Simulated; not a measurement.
# States layer by layer in 16 layers of BaO(110)

The density of states of 16 layers of BaO(110), projected onto the atoms of each layer (PBE, 8 × 6 k-points in the plane). Symbols along the top name the layers, the dashed line is the valence edge. The brightest or darkest 1 % of values share one colour.

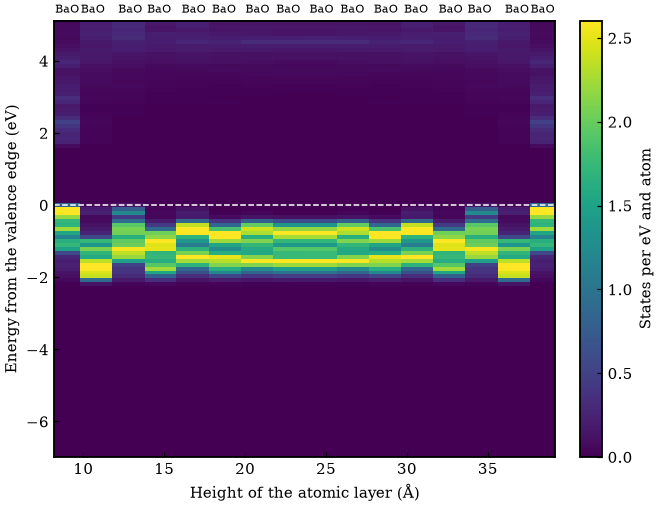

On this mesh of k-points the gap is 1.59 eV, and no layer has states in it. Only some of the empty bands were computed, so the map stops below the last of them and may lack states near its top.

The run (SCF and DOS, PBE, BaO, 32 atoms, k-mesh 8×6×1, cutoff 420 eV) took 86 s on 16 threads of Arm Neoverse V1, shared host.
